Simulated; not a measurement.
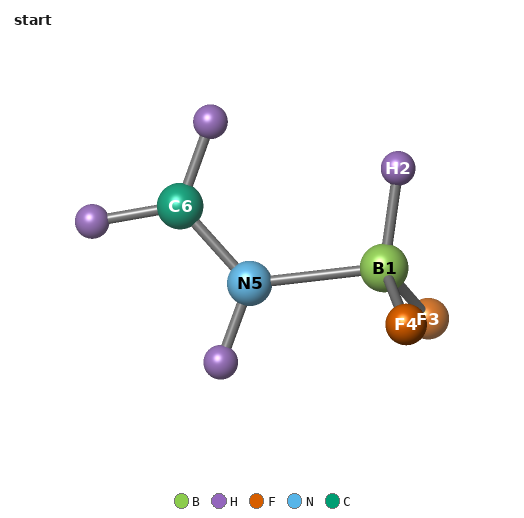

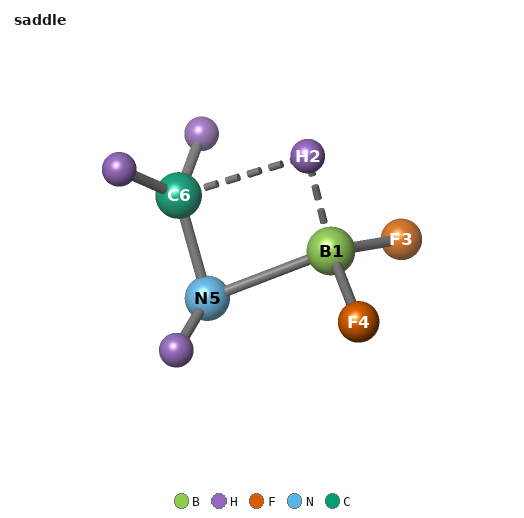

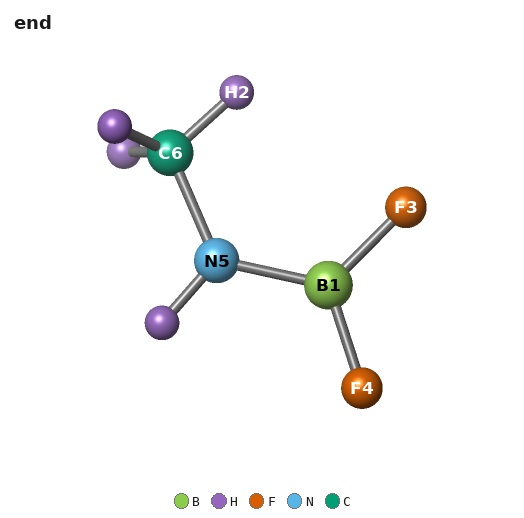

A saddle point and the two end points reached downhill from it. Broken sticks mark bonds that form or break. The species is neutral and a spin singlet. Geometries: PBE0-D4/def2-TZVP; all other levels are single points on them, and energies count from the start as drawn. Program: an electronic-structure code. In CBS estimates cores are frozen, and CCSD(T) − MP2 is taken in the smaller basis.

Which bonds form and which break from start to end?

Formed: H2–C6; broken: B1–H2. At the saddle point H2···C6 is 1.84 Å, B1···H2 is 1.28 Å.

Give the electronic barrier and the reaction energy from start to end in kcal/mol (no zero-point energy) with CCSD(T)/CBS (MP2 limit from def2-TZVPP and def2-QZVPP plus CCSD(T) − MP2); B2PLYP (frozen core)/def2-TZVPP; ωB97M-V/def2-TZVPP; B3LYP-D4/def2-TZVPP; r2SCAN-D4/def2-TZVPP.

```
                                                                    level  barrier  reaction energy
CCSD(T)/CBS (MP2 limit from def2-TZVPP and def2-QZVPP plus CCSD(T) − MP2)     37.4            −39.4
                                          B2PLYP (frozen core)/def2-TZVPP     36.4            −40.0
                                                       ωB97M-V/def2-TZVPP     34.3            −40.8
                                                      B3LYP-D4/def2-TZVPP     35.4            −40.1
                                                     r2SCAN-D4/def2-TZVPP     31.5            −41.2
```

Run times: 12 of the runs behind this (inputs of 9 atoms) needed 1.7 to 5.5 s of wall time each (median 2.8 s), on 4 threads (processor not recorded). Among them: B3LYP-D4/def2-TZVPP (3 runs), 1.7 to 1.8 s each; r2SCAN-D4/def2-TZVPP (3 runs), 2.4 to 2.7 s each; wB97M-V/def2-TZVPP (3 runs), 4.8 to 5.5 s each. Each time covers all that its run computed. The program was a development build.
